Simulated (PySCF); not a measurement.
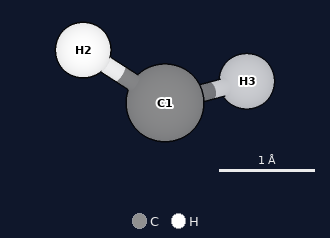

Figure 1. The structure (ball-and-stick view, seen at a tilt; atoms are numbered from 1 in the order of the input). Bond lengths as drawn: C–H 1.08 Å.

CH2: single-point calculation

The run: single-point calculation of CH2, multiplicity 3, SMILES [CH2]. Method and program: UKS wB97M-V/def2-TZVPP (PySCF 2.14.0).

The geometry comes from this level: PBE0-D4/def2-TZVPP.

**The input**
```python
import json, numpy as np
from pyscf import gto, scf, dft, mp, cc, lib
mol = gto.M(atom="""
C     -0.123234     0.002235     0.000000
H      0.290660    -0.005277    -0.995726
H      0.290660    -0.005277     0.995726
""", basis='def2-TZVPP', charge=0, spin=2, verbose=3, max_memory=4000)
def mean_field(mol):
    mf = dft.UKS(mol, xc='wb97m_v').density_fit()
    mf.grids.level = 4
    mf.nlcgrids.level = 1
    mf.conv_tol = 1e-9; mf.chkfile = None; mf.max_cycle = 100
    return mf
last = {}
def solved(mol):
    mf = mean_field(mol); mf.kernel(last.get('dm'))
    if not mf.converged: mf = mf.newton().run(mf.mo_coeff, mf.mo_occ).undo_soscf()
    for _ in range(2 if mol.verbose or not last else 0):   # follow an internal instability downhill
        mo, _, stable, _ = mf.stability(return_status=True)
        if stable: break
        mf.kernel(mf.make_rdm1(mo, mf.mo_occ))
        if not mf.converged: mf = mf.newton().run(mf.mo_coeff, mf.mo_occ).undo_soscf()
    assert mf.converged
    last['dm'] = mf.make_rdm1()
    return mf
out = {}
def energy(mol, gradient=False):
    mf = out['mf'] = solved(mol)
    e = mf.e_tot
    out.update(e=e, ref=mf.e_tot)
    if not gradient: return e
    return e, mf.nuc_grad_method().kernel()
print('Total energy: %.8f Eh' % energy(mol))
mf = out.pop('mf')
out['s2'] = mf.spin_square()[0]
out['dipole'] = mf.dip_moment(unit='Debye').tolist()
out['x'] = mol.atom_coords(unit='angstrom').tolist()
json.dump(out, open('result.json', 'w'))
```

Run on 2 threads of Intel Xeon @ 2.70GHz, 189 GiB of memory available, shared host.

Launched with:
```bash
OMP_NUM_THREADS=2 python input.py
```

**What the program printed**
```
WARN: HOMO -0.142227812756268 >= LUMO -0.184876252162329
converged SCF energy = -39.138476644262  <S^2> = 2.0047435  2S+1 = 3.0031606
WARN: NLC contribution in gen_response is NOT included
<class 'pyscf.df.df_jk.DFUKS'> wavefunction is stable in the internal stability analysis
Total energy: -39.13847664 Eh
Dipole moment(X, Y, Z, Debye):  0.65357, -0.01186,  0.00000
```

**Key numbers**

| quantity | value |
| --- | --- |
| outcome | converged |
| total energy | −1065.0122 eV |
| ⟨S²⟩ | 2.005 |
| SCF solution under orbital rotations | stable |
| wall time | 26 s (CPU time 52 s) |
| peak memory | 0.91 GiB |
